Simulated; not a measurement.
# The crystal structure of CuN₃

CuN₃ in the cubic space group Im3̄m, with a = 3.898 Å. Cell and atoms were relaxed with LDA.

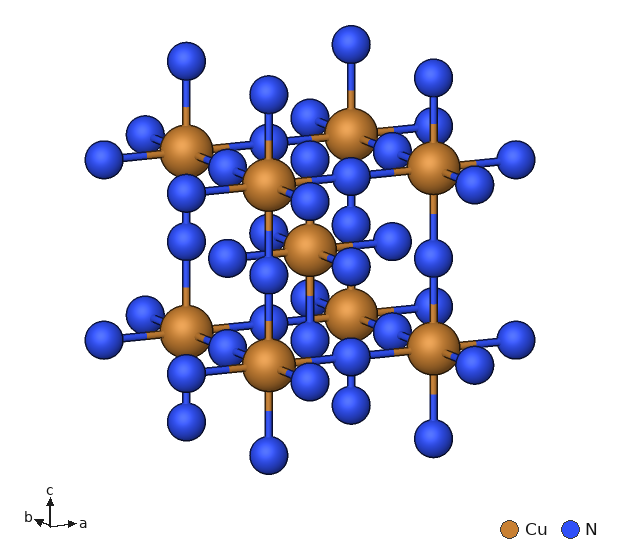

Atoms beyond the cell are drawn where they complete the neighbours of those inside.

Around each Cu lie six N, at the corners of a regular octahedron, 1.95 Å away. The CuN₆ octahedra share corners with one another. Each N is bound to two Cu.

The conventional cell holds 2 formula units in 59.2 Å³, which makes a density of 5.92 g/cm³. This arrangement was built for the calculation; it isn't taken from a measured crystal.

Measured cost: 3.4 s on 8 threads of Intel Xeon Platinum 8259CL at 2.50GHz (Skylake/Cascade Lake), shared host (cell relaxation, LDA, CuN3, 4 atoms, k-mesh 16×16×16, cutoff 420 eV).
